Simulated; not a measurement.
**Run report: W, geometry relaxation**

The run: geometry relaxation of W (Im-3m, 1 atom in the cell). Method and program: DFT, LDA, PAW with the program's default frozen-core files, scalar-relativistic, no spin polarisation.

The structure was built on a prototype by a generator; it need not be a known phase. It belongs to a series of runs on one base structure; here: bulk cell relaxed.

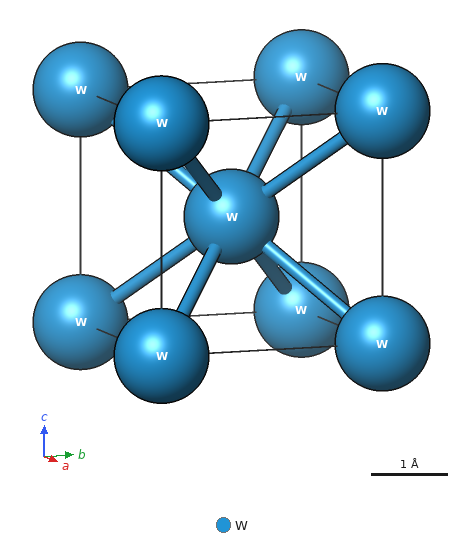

Fig. 1: The structure as given in the input (ball-and-stick view of the cell 2 times as large as that of the calculation, set on its symmetry axes, seen slightly off an axis). Near neighbours in the crystal (not all of them lie inside the picture): W has 8 W at 2.72 Å.

Summary

| quantity | value |
| --- | --- |
| outcome | converged |
| space group (tolerance 0.01 Å) | Im-3m (229) |
| electrons treated | 14 |
| free energy | −10129.8556 eV |
| Fermi energy | 22.991 eV |
| pressure | 0.00 GPa |
| final volume | 15.40 Å³ |
| largest force (length of the vector) at the end | under 0.001 eV/Å |
| final cell | a = 2.715 Å, b = 2.715 Å, c = 2.715 Å, α = 109.47°, β = 109.47°, γ = 109.47° |
| hardware | 2 threads of Intel Xeon (Granite Rapids), 64 GiB of memory available, shared host |
| wall time | 2.4 s (CPU time 4 s) |
| peak memory | 0.37 GiB |

Spin–orbit coupling is left out, which matters for W.

Input file
```yaml
crystal:
  lattice:
    - [-1.5676782863, 1.5676782863, 1.5676782863]
    - [1.5676782863, -1.5676782863, 1.5676782863]
    - [1.5676782863, 1.5676782863, -1.5676782863]
  atoms:
    - { symbol: W, position: [0.0, 0.0, 0.0] }
kpoints:
  mp_grid: { grid: [19, 19, 19] }
scf:
  occupations: { method: fermi_dirac, width: 0.1 }
hamiltonian:
  xc: lda
  pseudopotentials: { kind: paw }
output:
  forces: true
  stress: true
relax:
  f_tol: 0.005
  max_steps: 40
  cell: {}
```

Run as:
```bash
dft run input.yaml --threads 2 --pin off --max-ram 4096MiB --backend cpu --events-out ev --progress --plain --runs-dir out
```

The program's output
```
Engine: dft, x86_64-unknown-linux-gnu
Pseudopotentials: kind: paw
Pseudopotential: W, paw, valence charge 14, recommended cutoff 420 eV (normal), W.paw
Functional definition: SPW92
  exchange = slater_x
  correlation = pw_c
Crystal: 1 atoms, lattice volume = 15.411 Å³
Basis set: ecut = 420 eV, 321 PW (Γ)
Bands: 11, of which v1, the nominal top of the filled ones, is band 7 counted from 1 (6 counted from 0)
Symmetry: 48 space group operations
Space group: Im-3m (ITA 229), of the structure as read, at distance tolerance 2.5e-5 Å
k-points: 220 of 6859
Non-local potential: W, projectors of the file, l = 0: 3, l = 1: 2, l = 2: 2, l = 3: 1
PAW form: soft (Blöchl's): semilocal exchange-correlation on the pseudo side does not see the compensation charge
PAW frozen core: W, regenerated for the run's functional, and the local potential with it (the file was generated under x = pbe(κ = 0.804, μ = 0.2195149727645171), c = pbe(β = 0.06672455060314922))
PAW one-centre angular grid: W, 590 points (default); XC on 64 Gauss nodes
Initial density: superposition of atomic densities (neutral atoms: chi_scale 0, normalization atom), corrected by the library's trained network
Initial wavefunctions: pseudopotential atomic-orbital guess
Functional: x = slater, c = lda
SCF iter   1: F=—  HF=-10129.856782 eV  |F-HF|=—  |Δ(HF+E_count)|=         —  Δρ=5.00e-3  dr2=2.66e-3  ethr=1.77e-3  ⟨swp⟩=5.0  Hψ=12704  notcnv=0
preconditioner: auto → none  [metal: Δε(μ)=0.044 eV  Ē_g=9.283 eV  σ=0.100 eV  W_gap=0.11  n_scr=0 (ndim 8)  ℏωp=23.2 eV  f_vac=0.000  D(μ)=0.40/eV (n_scr^D=0)]
SCF iter   2: F=—  HF=-10129.855636 eV  |F-HF|=—  |Δ(HF+E_count)|=   1.15e-3  Δρ=2.13e-3  dr2=2.61e-4  ethr=1.90e-5  ⟨swp⟩=1.7  Hψ=4585  notcnv=0
SCF iter   3: F=—  HF=-10129.855641 eV  |F-HF|=—  |Δ(HF+E_count)|=   5.37e-6  Δρ=5.48e-4  dr2=1.12e-5  ethr=1.86e-6  ⟨swp⟩=2.1  Hψ=2914  notcnv=0
SCF iter   4: F=—  HF=-10129.855643 eV  |F-HF|=—  |Δ(HF+E_count)|=   1.52e-6  Δρ=4.09e-5  dr2=1.99e-7  ethr=8.01e-8  ⟨swp⟩=2.0  Hψ=3431  notcnv=0
iter 5 did not close the SCF: its close was put off for the readings that it lacked (scf_convergence_deferred on its scf_iter line)
SCF iter   5: F=-10129.855643 eV  HF=-10129.855643 eV  |F-HF|=1.19e-9  |Δ(HF+E_count)|=   9.66e-8  Δρ=3.77e-6  dr2=1.49e-9  ethr=1.42e-9  ⟨swp⟩=2.0  Hψ=3712  notcnv=0
SCF iter   6: F=-10129.855643 eV  HF=-10129.855643 eV  |F-HF|=3.64e-12  |Δ(HF+E_count)|=  6.20e-10  Δρ=1.93e-7  dr2=2.54e-12  ethr=1.06e-11  ⟨swp⟩=1.7  Hψ=7135  notcnv=0
SCF 1 converged in 6 iterations: F = -10129.855643 eV  dr2 = 2.54e-12
  greatest PAW one-centre occupation: 1.000 electrons in one spin orbital (limit 2), on the W atom at site 0 (counted from 0), in its partial waves of l = 0
relax step   1: F+E_penalty+E_count = -10129.85564253 eV  Δ(F+E_penalty+E_count) = +0.000e0 eV  max|allowed force component| = 0.000e0 eV/Å  Δτ_max = 0.0000 Å  P = -0.135 GPa  Ω = 15.411 Å³  (6 SCF iters, dr2 threshold 1.00e-7 eV, accepted)
Crystal: 1 atoms, lattice volume = 15.389 Å³
Initial density: handed on by an earlier stage of this run
Initial wavefunctions: those handed on with the density
iter 1 solved again at ethr=2.40e-9 eV; its pass at ethr=3.10e-3 eV (dr2=3.37e-7 eV) is discarded
SCF iter   1: F=—  HF=-10129.855634 eV  |F-HF|=—  |Δ(HF+E_count)|=         —  Δρ=4.76e-5  dr2=9.26e-8  ethr=2.40e-9  ⟨swp⟩=2.3  Hψ=16165  notcnv=0
preconditioner: auto → none  [metal: Δε(μ)=0.045 eV  Ē_g=9.310 eV  σ=0.100 eV  W_gap=0.11  n_scr=0 (ndim 8)  ℏωp=23.2 eV  f_vac=0.000  D(μ)=0.39/eV (n_scr^D=0)]
SCF iter   2: F=-10129.855634 eV  HF=-10129.855634 eV  |F-HF|=1.90e-8  |Δ(HF+E_count)|=   3.68e-8  Δρ=2.26e-5  dr2=1.66e-8  ethr=3.24e-10  ⟨swp⟩=2.4  Hψ=8754  notcnv=0
SCF 2 converged in 2 iterations: F = -10129.855634 eV  dr2 = 1.66e-8
relax step   2: F+E_penalty+E_count = -10129.85563427 eV  Δ(F+E_penalty+E_count) = +8.257e-6 eV  max|allowed force component| = 0.000e0 eV/Å  Δτ_max = 0.0000 Å  P = +0.340 GPa  Ω = 15.389 Å³  energy of the carried Pulay correction = +5.582e-6 eV  (2 SCF iters, dr2 threshold 4.53e-8 eV, rejected (line search))
Crystal: 1 atoms, lattice volume = 15.405 Å³
iter 1 solved again at ethr=9.31e-10 eV; its pass at ethr=3.10e-3 eV (dr2=1.30e-7 eV) is discarded
SCF iter   1: F=—  HF=-10129.855647 eV  |F-HF|=—  |Δ(HF+E_count)|=         —  Δρ=1.33e-5  dr2=1.38e-8  ethr=9.31e-10  ⟨swp⟩=2.3  Hψ=16322  notcnv=0
preconditioner: auto → none  [metal: Δε(μ)=0.045 eV  Ē_g=9.300 eV  σ=0.100 eV  W_gap=0.11  n_scr=0 (ndim 8)  ℏωp=23.2 eV  f_vac=0.000  D(μ)=0.40/eV (n_scr^D=0)]
SCF iter   2: F=—  HF=-10129.855647 eV  |F-HF|=—  |Δ(HF+E_count)|=   4.22e-9  Δρ=4.91e-6  dr2=8.91e-10  ethr=9.82e-11  ⟨swp⟩=2.0  Hψ=3835  notcnv=0
SCF iter   3: F=—  HF=-10129.855647 eV  |F-HF|=—  |Δ(HF+E_count)|=  5.97e-10  Δρ=1.34e-6  dr2=5.68e-11  ethr=6.36e-12  ⟨swp⟩=2.5  Hψ=3285  notcnv=0
SCF iter   4: F=-10129.855647 eV  HF=-10129.855647 eV  |F-HF|=1.82e-12  |Δ(HF+E_count)|=  7.64e-11  Δρ=6.13e-8  dr2=1.53e-13  ethr=1.00e-12  ⟨swp⟩=5.0  Hψ=8692  notcnv=0
SCF 3 converged in 4 iterations: F = -10129.855647 eV  dr2 = 1.53e-13
relax step   3: F+E_penalty+E_count = -10129.85564671 eV  Δ(F+E_penalty+E_count) = -4.186e-6 eV  max|allowed force component| = 0.000e0 eV/Å  Δτ_max = 0.0000 Å  P = -0.000 GPa  Ω = 15.405 Å³  energy of the carried Pulay correction = +1.586e-6 eV  (4 SCF iters, accepted)
Initial wavefunctions: pseudopotential atomic-orbital guess (no wavefunctions were taken with the density)
iter 1 solved again at ethr=5.79e-8 eV; its pass at ethr=3.10e-3 eV (dr2=8.11e-6 eV) is discarded
SCF iter   1: F=—  HF=-10129.855645 eV  |F-HF|=—  |Δ(HF+E_count)|=         —  Δρ=7.18e-7  dr2=1.85e-11  ethr=5.79e-8  ⟨swp⟩=3.0  Hψ=19556  notcnv=0
eigensolver tolerance schedule: the retry pair's looser diagonalisation over-reported the residual by 438300.26 of it (diagonalisation noise at an unbounded share of the residual, at the tolerance the schedule requests for it); recorded, not acted on — ethr = c·dr2/N_el stays at c = 1.0e-1
SCF iter   2: F=—  HF=-10129.855646 eV  |F-HF|=—  |Δ(HF+E_count)|=   4.66e-7  Δρ=2.22e-7  dr2=2.68e-12  ethr=1.00e-12  ⟨swp⟩=4.6  Hψ=12712  notcnv=0
SCF iter   3: F=-10129.855646 eV  HF=-10129.855646 eV  |F-HF|=1.82e-12  |Δ(HF+E_count)|=  1.82e-12  Δρ=1.30e-7  dr2=5.96e-13  ethr=1.00e-12  ⟨swp⟩=3.8  Hψ=8591  notcnv=0
SCF 4 converged in 3 iterations: F = -10129.855646 eV  dr2 = 5.96e-13
relax step   4: F+E_penalty+E_count = -10129.85564596 eV  Δ(F+E_penalty+E_count) = +7.482e-7 eV  max|allowed force component| = 0.000e0 eV/Å  Δτ_max = 0.0000 Å  P = -0.000 GPa  Ω = 15.405 Å³  stress off target by 3.34e-4 GPa  SCF on the basis re-selected at this cell (its energy is not comparable with the rows above)  (3 SCF iters)
```

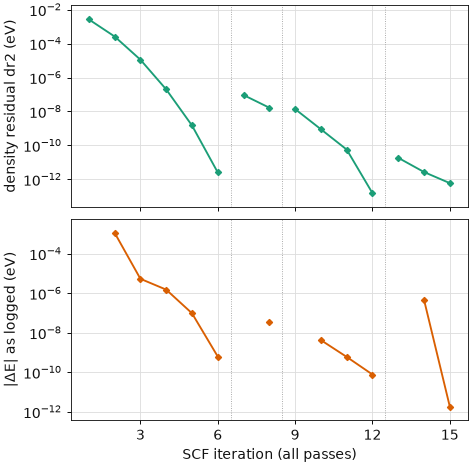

Fig. 2: Convergence of the self-consistent field: density residual dr2 and size of the energy change against the SCF iteration. The dotted lines part the SCF passes of the relaxation: geometry steps, rejected trials and re-solves on a re-selected basis. The passes take 6, 2, 4 and 3 iterations.

```
basis re-selected at this cell: Δ(F+E_penalty+E_count) = +7.482e-7 eV, ΔP = -0.000 GPa vs the last step (what re-selecting the basis moved, of the pressure what is left beyond the Pulay correction that the steps carried, after the strain that the cell walked since its last selection, with what the two solves' SCF thresholds leave and, on support functions, any second-order correction that the steps lacked; it is no measure of the basis error at this ecutwfc). This SCF's stress stands 3.34e-4 GPa from its target on what of the cell is left free (relax.cell.stress_tol is 5.00e-2 GPa) and its largest allowed force component is 0.00e0 eV/Å (relax.f_tol is 5.00e-3 eV/Å): within both
SCF converged after 3 iterations
Free energy (F): -10129.855646 eV
Harris-Foulkes:  -10129.855646 eV  (|F-HF|=1.82e-12)
Internal energy: -10129.841823 eV  (E = F + TS)
E sigma→0 (E₀):  -10129.848734 eV
Entropy (-TS):   -0.013823 eV (-13.823 meV/atom)
Fermi energy:    22.990635 eV
--- Per-component energies (eV) ---
  E_band       = -76.097228
  E_kinetic    = 452.079356
  E_local      = -585.483057  (includes V_loc(G=0)·N_el)
  E_nonlocal   = 6.383676
  E_hartree    = 210.464439
  E_xc         = -265.662683
  E_vxc        = -239.732114  (∫ρ·V_xc dr)
  E_paw        = -8309.737003  (= ΣΔE_a)
  E_vpaw       = -130.273888  (= ΣTr[D̂ρ^β])
  E_aug_tail   = -0.000070  (compensation charges beyond the density's cutoff)
  E_ewald      = -1638.169634
  E_core_change = 0.283153  (= ΣΔE_core)
  E_smearing   = -0.013823  (= −TS)
  E_closure    = 0.000000  (closes the sum)
  Σ components = -10129.855646   (vs F -10129.855646, Δ=0.00e0)
--- Forces (eV/Å), atoms counted from 1 ---
  atom   1  W      0.00000000    -0.00000000    -0.00000000
  max |Σ_I F_I| component: 7.23e-31 eV/Å
--- Stress (GPa, compression-positive) ---
       -0.000334      -0.000000      -0.000000
       -0.000000      -0.000334      -0.000000
        0.000000      -0.000000      -0.000334
  P = ⅓ Tr σ = -0.0003 GPa (-0.003 kbar)
--- Relaxed structure (3 steps of the walk, 2 accepted, 1 SCFs on fresh bases) ---
  F+E_penalty+E_count = -10129.85564596 eV   max|allowed force component| = 0.000e0 eV/Å   (the final SCF, on the basis selected at the relaxed cell)
  cell:  # Å, volume = 15.4048 Å³
    - [-1.5674688684923745, 1.5674688684923745, 1.5674688684923745]
    - [1.5674688684923745, -1.5674688684923745, 1.5674688684923745]
    - [1.5674688684923745, 1.5674688684923745, -1.5674688684923745]
  atoms:
    - { symbol: W, position: [0.0, 0.0, 0.0] }
```

Trajectory as extended XYZ (Å, eV, eV/Å), 4 frames, from step=1 to step=4
```
1
Lattice="-1.5677 1.5677 1.5677 1.5677 -1.5677 1.5677 1.5677 1.5677 -1.5677" Properties=species:S:1:pos:R:3:forces:R:3 step=1 energy=-10129.85564 pressure_GPa=-0.13
W     0.0000    0.0000    0.0000    0.0000   0.0000   0.0000
1
Lattice="-1.5669 1.5669 1.5669 1.5669 -1.5669 1.5669 1.5669 1.5669 -1.5669" Properties=species:S:1:pos:R:3:forces:R:3 step=2 energy=-10129.85563 pressure_GPa=0.34 accepted=F
W     0.0000    0.0000    0.0000    0.0000   0.0000   0.0000
1
Lattice="-1.5675 1.5675 1.5675 1.5675 -1.5675 1.5675 1.5675 1.5675 -1.5675" Properties=species:S:1:pos:R:3:forces:R:3 step=3 energy=-10129.85565 pressure_GPa=-0.00
W     0.0000    0.0000    0.0000    0.0000   0.0000   0.0000
1
Lattice="-1.5675 1.5675 1.5675 1.5675 -1.5675 1.5675 1.5675 1.5675 -1.5675" Properties=species:S:1:pos:R:3:forces:R:3 step=4 energy=-10129.85565 pressure_GPa=-0.00
W     0.0000    0.0000    0.0000    0.0000   0.0000   0.0000
```
